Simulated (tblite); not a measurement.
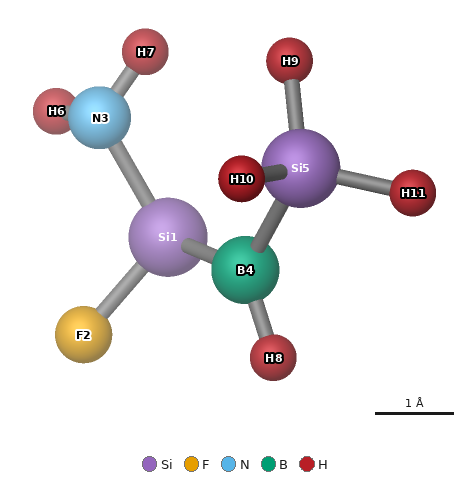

Figure 1. The starting structure (ball-and-stick view, seen at a tilt; atoms are numbered from 1 in the order of the input). Bond lengths as drawn: B–H 1.19 Å, B–Si 1.92 to 1.95 Å, F–Si 1.67 Å, H–N 1.03 to 1.09 Å, H–Si 1.46 to 1.49 Å and N–Si 1.77 Å.

# Geometry relaxation, with input and output: BSi2NH6F (part 1 of 2)

BSi2NH6F, multiplicity 2, SMILES N[Si](F)B[SiH3], computed with GFN2-xTB geometry optimisation, gas phase (tblite 0.8.0).

## The input
```
{"job": {"kind": "relax", "xc": "GFN2-xTB", "basis": "xTB"}, "charge": 0, "multiplicity": 2}
Si    -1.235095    -0.976587    -0.515900
F     -1.777467    -2.237059     0.436000
N     -2.016936     0.533230    -0.008389
B      0.704782    -0.922979    -0.284919
Si     1.770651     0.671664    -0.369265
H     -3.080905     0.351810    -0.119871
H     -1.829065     1.353040    -0.605806
H      1.264471    -1.971122    -0.307779
H      1.021470     1.866034    -0.762048
H      2.308694     0.901339     0.998808
H      2.885935     0.428362    -1.328356
```

The first line tells a small driver script what to run in tblite; the rest is the geometry in Å.

Hardware: 1 CPU thread, shared host.

Command:
```bash
OMP_NUM_THREADS=1 python <driver script> task.json out
```

## What the program printed
```
step      E/eV     max force
  0    -418.71046    3.074
  1    -418.97702    1.763
  2    -419.14320    1.697
  3    -419.26044    1.382
  4    -419.38691    1.270
  5    -419.49696    1.195
  6    -419.56398    0.968
  7    -419.60544    0.618
  8    -419.64280    0.499
  9    -419.66487    0.475
 10    -419.69104    0.460
 11    -419.70566    0.336
 12    -419.71744    0.281
 13    -419.72482    0.240
 14    -419.73045    0.251
 15    -419.73359    0.139
 16    -419.73486    0.107
 17    -419.73600    0.123
 18    -419.73754    0.150
 19    -419.73898    0.117
 20    -419.73973    0.082
 21    -419.74015    0.075
 22    -419.74058    0.077
 23    -419.74111    0.090
 24    -419.74156    0.065
 25    -419.74186    0.047
 26    -419.74213    0.063
 27    -419.74254    0.105
 28    -419.74316    0.126
 29    -419.74381    0.093
 30    -419.74418    0.046
 31    -419.74438    0.046
 32    -419.74461    0.076
 33    -419.74500    0.108
 34    -419.74559    0.119
 35    -419.74621    0.085
 36    -419.74663    0.042
 37    -419.74691    0.047
 38    -419.74720    0.077
 39    -419.74769    0.099
 40    -419.74839    0.094
 41    -419.74910    0.063
 42    -419.74958    0.059
 43    -419.74997    0.044
 44    -419.75034    0.047
 45    -419.75066    0.062
 46    -419.75101    0.064
 47    -419.75136    0.057
 48    -419.75171    0.061
 49    -419.75199    0.045
 50    -419.75214    0.029
 51    -419.75221    0.026
 52    -419.75228    0.022
 53    -419.75245    0.033
 54    -419.75255    0.022
 55    -419.75260    0.018
 56    -419.75261    0.014
 57    -419.75263    0.011
 58    -419.75267    0.018
 59    -419.75272    0.024
 60    -419.75277    0.021
 61    -419.75280    0.012
 62    -419.75281    0.010
 63    -419.75283    0.014
 64    -419.75285    0.020
 65    -419.75289    0.023
 66    -419.75294    0.018
 67    -419.75296    0.012
 68    -419.75298    0.009
 69    -419.75299    0.009
 70    -419.75300    0.010
 71    -419.75301    0.014
 72    -419.75302    0.017
 73    -419.75304    0.010
 74    -419.75304    0.008
```

## Trajectory as extended XYZ (Å, eV, eV/Å), 26 frames, from step=0 to step=74
```
11
Properties=species:S:1:pos:R:3:forces:R:3 step=0 energy=-418.71046
Si   -1.2351   -0.9766   -0.5159    1.9120   0.3570   1.4010
F    -1.7775   -2.2371    0.4360   -0.4020   0.6850  -0.5280
N    -2.0169    0.5332   -0.0084   -2.5010  -0.9940  -1.4860
B     0.7048   -0.9230   -0.2849   -1.2670  -0.9620  -0.7240
Si    1.7707    0.6717   -0.3693    0.2570  -0.2450   0.2520
H    -3.0809    0.3518   -0.1199    1.9000   0.7220   0.6090
H    -1.8291    1.3530   -0.6058    0.0340  -0.6600   0.5860
H     1.2645   -1.9711   -0.3078   -0.1530   0.2050   0.1120
H     1.0215    1.8660   -0.7620    0.1160   0.2800  -0.1070
H     2.3087    0.9013    0.9988    0.1630   0.2300  -0.3120
H     2.8859    0.4284   -1.3284   -0.0590   0.3820   0.1980
11
Properties=species:S:1:pos:R:3:forces:R:3 step=3 energy=-419.26044
Si   -1.1479   -0.9438   -0.4144   -0.3200  -0.1000   0.5700
F    -1.8137   -2.1917    0.3987   -0.6520   0.1160  -0.1770
N    -2.0742    0.4644   -0.0998    0.0980  -0.2050  -0.2650
B     0.6718   -0.9642   -0.3329    1.3320   0.2540  -0.2660
Si    1.7703    0.6470   -0.3583   -0.2500  -0.1300  -0.1420
H    -3.0606    0.3844   -0.0876   -0.9990  -0.0200   0.2170
H    -1.8270    1.3145   -0.5707    0.2130   0.1430  -0.0160
H     1.2554   -1.9681   -0.3011    0.0960  -0.4350   0.0090
H     1.0349    1.8794   -0.7671    0.2340  -0.0870   0.0390
H     2.3231    0.9191    0.9801    0.1750   0.1790  -0.0770
H     2.8843    0.4568   -1.3144    0.0730   0.2850   0.1100
11
Properties=species:S:1:pos:R:3:forces:R:3 step=6 energy=-419.56398
Si   -1.0457   -0.9131   -0.1926   -0.6150   0.0310   0.1210
F    -1.9744   -2.1311    0.3290   -0.3870  -0.1900   0.0140
N    -2.1664    0.3696   -0.2664   -0.4190   0.4530  -0.0050
B     0.7780   -0.9995   -0.4342   -0.4570  -0.3440   0.3120
Si    1.7611    0.6233   -0.3660    0.6990   0.6530  -0.1510
H    -3.1584    0.4196   -0.0174    0.7240  -0.2380  -0.1300
H    -1.7970    1.2765   -0.5200   -0.2210  -0.1740   0.0670
H     1.2686   -2.0402   -0.2922    0.3750  -0.3890  -0.1230
H     1.0855    1.8826   -0.7672   -0.0660  -0.0450   0.0400
H     2.3663    0.9692    0.9409   -0.0130   0.0350   0.0020
H     2.8989    0.5408   -1.2815    0.3800   0.2080  -0.1470
11
Properties=species:S:1:pos:R:3:forces:R:3 step=9 energy=-419.66487
Si   -1.0786   -0.9156   -0.1643    0.0090  -0.1870   0.0740
F    -2.0360   -2.1446    0.3248   -0.1810   0.1510  -0.0930
N    -2.1838    0.3836   -0.2789    0.3790  -0.2350  -0.0610
B     0.7676   -1.0174   -0.4094   -0.0510   0.0190   0.3600
Si    1.8050    0.6519   -0.3823   -0.1010  -0.4610  -0.0590
H    -3.1497    0.4017   -0.0163   -0.1680  -0.0410   0.0660
H    -1.8075    1.2813   -0.5167   -0.1390   0.1600  -0.0090
H     1.3000   -2.0777   -0.3053   -0.0770   0.2780  -0.1440
H     1.0844    1.8824   -0.7646   -0.0560   0.0650  -0.0250
H     2.3731    0.9805    0.9402    0.0590   0.0670   0.0270
H     2.9419    0.5716   -1.2947    0.3260   0.1850  -0.1360
11
Properties=species:S:1:pos:R:3:forces:R:3 step=12 energy=-419.71744
Si   -1.0898   -0.9364   -0.1182    0.0670   0.0000  -0.0440
F    -2.1173   -2.1306    0.3046   -0.1090   0.0970  -0.0500
N    -2.1811    0.3677   -0.3080   -0.0280  -0.0070   0.0780
B     0.7592   -1.0309   -0.3564    0.1350   0.2090   0.1070
Si    1.8299    0.6276   -0.4022   -0.0260   0.0300  -0.0160
H    -3.1445    0.3851   -0.0043    0.1290  -0.0910  -0.0230
H    -1.8323    1.2899   -0.5082   -0.0330  -0.0780   0.0040
H     1.3135   -2.0773   -0.3309   -0.0990   0.1040  -0.0310
H     1.0850    1.8807   -0.7646    0.1060  -0.2610   0.0050
H     2.3870    0.9984    0.9331    0.0000  -0.0510  -0.1750
H     3.0069    0.6234   -1.3124   -0.1410   0.0470   0.1450
11
Properties=species:S:1:pos:R:3:forces:R:3 step=15 energy=-419.73359
Si   -1.0852   -0.9428   -0.1146   -0.0060   0.0490  -0.0040
F    -2.1458   -2.1137    0.2933   -0.0430   0.0430  -0.0440
N    -2.1738    0.3603   -0.3051    0.0110   0.0320   0.0380
B     0.7660   -1.0130   -0.3277   -0.0550  -0.0380  -0.0230
Si    1.8329    0.6202   -0.4071    0.0840   0.0950   0.0590
H    -3.1336    0.3694   -0.0028   -0.0440  -0.1070   0.0260
H    -1.8426    1.2862   -0.5070    0.0480  -0.0080  -0.0220
H     1.3044   -2.0605   -0.3417    0.0200  -0.0410   0.0140
H     1.0935    1.8543   -0.7661   -0.0440  -0.0120  -0.0700
H     2.3915    0.9971    0.9141    0.0680  -0.0030   0.0000
H     3.0092    0.6404   -1.3028   -0.0390  -0.0110   0.0260
11
Properties=species:S:1:pos:R:3:forces:R:3 step=18 energy=-419.73754
Si   -1.0866   -0.9396   -0.1117    0.0330  -0.0160  -0.0110
F    -2.1612   -2.1037    0.2840   -0.0120   0.0340  -0.0380
N    -2.1744    0.3621   -0.3002    0.0120  -0.0080   0.0380
B     0.7652   -1.0131   -0.3243    0.0500   0.0020  -0.0180
Si    1.8410    0.6269   -0.4021   -0.1100  -0.1000   0.0170
H    -3.1352    0.3526    0.0009   -0.0090  -0.0140  -0.0020
H    -1.8398    1.2848   -0.5089   -0.0310   0.0170   0.0000
H     1.3056   -2.0634   -0.3425   -0.0210   0.0300   0.0170
H     1.0899    1.8476   -0.7755   -0.0410   0.0260  -0.0470
H     2.4033    0.9985    0.9117    0.0860   0.0410   0.0810
H     3.0087    0.6451   -1.2989    0.0420  -0.0130  -0.0350
11
Properties=species:S:1:pos:R:3:forces:R:3 step=21 energy=-419.74015
Si   -1.0842   -0.9384   -0.1141    0.0160  -0.0150  -0.0080
F    -2.1721   -2.0919    0.2725   -0.0120  -0.0250  -0.0230
N    -2.1714    0.3633   -0.2896    0.0130   0.0000   0.0210
B     0.7668   -1.0120   -0.3218    0.0200  -0.0050  -0.0020
Si    1.8388    0.6250   -0.3953    0.0200   0.0280  -0.0010
H    -3.1347    0.3372    0.0026    0.0020   0.0380  -0.0170
H    -1.8424    1.2850   -0.5106   -0.0680   0.0250   0.0170
H     1.3036   -2.0609   -0.3412    0.0160  -0.0260   0.0140
H     1.0828    1.8424   -0.7880    0.0010  -0.0220   0.0070
H     2.4207    1.0025    0.9158    0.0100   0.0250  -0.0150
H     3.0088    0.6454   -1.2976   -0.0180  -0.0230   0.0060
11
Properties=species:S:1:pos:R:3:forces:R:3 step=24 energy=-419.74156
Si   -1.0816   -0.9412   -0.1199   -0.0200   0.0240   0.0070
F    -2.1770   -2.0914    0.2628    0.0250   0.0000  -0.0360
N    -2.1668    0.3658   -0.2774   -0.0060   0.0140   0.0080
B     0.7716   -1.0124   -0.3201   -0.0260  -0.0310   0.0150
Si    1.8393    0.6271   -0.3917    0.0520   0.0040   0.0250
H    -3.1341    0.3361   -0.0007   -0.0250  -0.0130   0.0010
H    -1.8565    1.2911   -0.5092    0.0060   0.0060   0.0110
H     1.3056   -2.0635   -0.3375    0.0230  -0.0070   0.0100
H     1.0781    1.8368   -0.7932    0.0030  -0.0030   0.0160
H     2.4314    1.0097    0.9168   -0.0240   0.0180  -0.0580
H     3.0065    0.6397   -1.2974   -0.0100  -0.0130   0.0000
11
Properties=species:S:1:pos:R:3:forces:R:3 step=27 energy=-419.74254
Si   -1.0816   -0.9392   -0.1220    0.0090   0.0310   0.0010
F    -2.1785   -2.0914    0.2501    0.0200  -0.0020  -0.0320
N    -2.1666    0.3697   -0.2680   -0.0250   0.0080   0.0060
B     0.7728   -1.0162   -0.3165    0.0130   0.0190   0.0230
Si    1.8443    0.6272   -0.3875   -0.0700  -0.0630  -0.0460
H    -3.1372    0.3329   -0.0026   -0.0120  -0.0180  -0.0010
H    -1.8649    1.2963   -0.5062    0.0240  -0.0030   0.0150
H     1.3106   -2.0668   -0.3334   -0.0080   0.0160   0.0100
H     1.0758    1.8321   -0.7941    0.0160  -0.0120   0.0190
H     2.4369    1.0187    0.9108    0.0110   0.0330   0.0240
H     3.0050    0.6345   -1.2980    0.0210  -0.0080  -0.0200
11
Properties=species:S:1:pos:R:3:forces:R:3 step=30 energy=-419.74418
Si   -1.0797   -0.9291   -0.1252    0.0120  -0.0010   0.0010
F    -2.1752   -2.0907    0.2184    0.0010  -0.0180  -0.0170
N    -2.1697    0.3777   -0.2494   -0.0080  -0.0070  -0.0080
B     0.7755   -1.0213   -0.3052    0.0150   0.0310   0.0190
Si    1.8456    0.6180   -0.3855   -0.0100   0.0200  -0.0360
H    -3.1456    0.3241   -0.0064    0.0040  -0.0020  -0.0080
H    -1.8768    1.3048   -0.4966    0.0100  -0.0030   0.0290
H     1.3177   -2.0692   -0.3229   -0.0430  -0.0020   0.0170
H     1.0748    1.8202   -0.7922   -0.0010  -0.0010  -0.0090
H     2.4471    1.0413    0.8991    0.0080  -0.0040   0.0330
H     3.0029    0.6220   -1.3016    0.0100  -0.0130  -0.0210
11
Properties=species:S:1:pos:R:3:forces:R:3 step=33 energy=-419.74500
Si   -1.0778   -0.9260   -0.1269   -0.0220  -0.0120   0.0140
F    -2.1717   -2.0935    0.2053    0.0120  -0.0040  -0.0190
N    -2.1709    0.3789   -0.2446    0.0160  -0.0120  -0.0140
B     0.7778   -1.0178   -0.2983   -0.0230  -0.0090   0.0020
Si    1.8458    0.6184   -0.3890    0.0830   0.0350   0.0600
H    -3.1481    0.3209   -0.0093   -0.0070   0.0010  -0.0060
H    -1.8781    1.3070   -0.4883    0.0010   0.0010   0.0310
H     1.3120   -2.0694   -0.3162   -0.0180  -0.0020   0.0200
H     1.0738    1.8173   -0.7934   -0.0150   0.0320  -0.0280
H     2.4504    1.0467    0.8995   -0.0220  -0.0280  -0.0490
H     3.0033    0.6152   -1.3064   -0.0050  -0.0020  -0.0090
```

Cost: the GFN2-xTB geometry optimisation behind this (11 atoms in its input) needed 1.4 s of wall time on one thread of Arm Neoverse V2. The machine was shared with other jobs.
